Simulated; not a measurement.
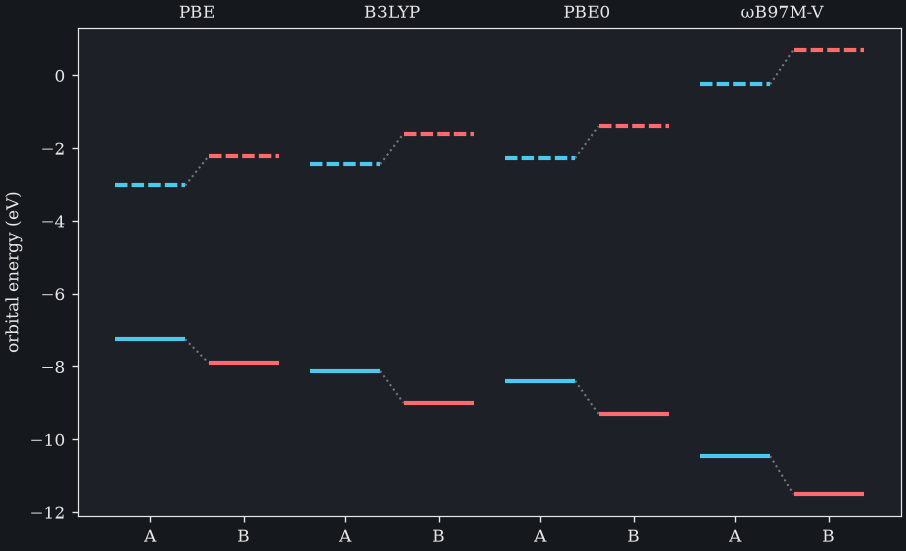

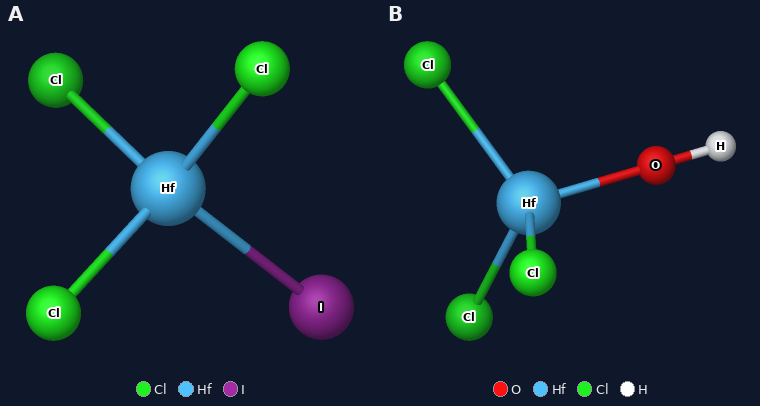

One change: A, HfICl₃ (SMILES [Cl][Hf]([Cl])([Cl])[I]), becomes B, HfHOCl₃ (SMILES [OH][Hf]([Cl])([Cl])[Cl]). I on Hf is replaced by OH. HOMO (solid) and LUMO (dashed) computed in def2-TZVPP at PBE0-D4/def2-TZVP geometries, both minima by their frequencies, gas phase. Empty levels above zero depend strongly on the basis.

**What does the change do to HOMO and LUMO?**

PBE: the HOMO falls by 0.65 eV, the LUMO rises by 0.80 eV, and the separation goes from 4.23 to 5.68 eV. B3LYP: the HOMO falls by 0.88 eV, the LUMO rises by 0.84 eV, and the separation goes from 5.68 to 7.40 eV. PBE0: the HOMO falls by 0.91 eV, the LUMO rises by 0.87 eV, and the separation goes from 6.12 to 7.90 eV. ωB97M-V: the HOMO falls by 1.05 eV, the LUMO rises by 0.95 eV, and the separation goes from 10.21 to 12.21 eV.

**Do the functionals agree on the effect?**

They agree on the direction for both levels; the HOMO shift lies between −1.05 and −0.65 eV and the LUMO shift between 0.80 and 0.95 eV, while the separations themselves differ by up to 6.5 eV between functionals.

Caveats: core potentials past krypton; spin-orbit coupling is left out, and with I and Hf it can shift these values.
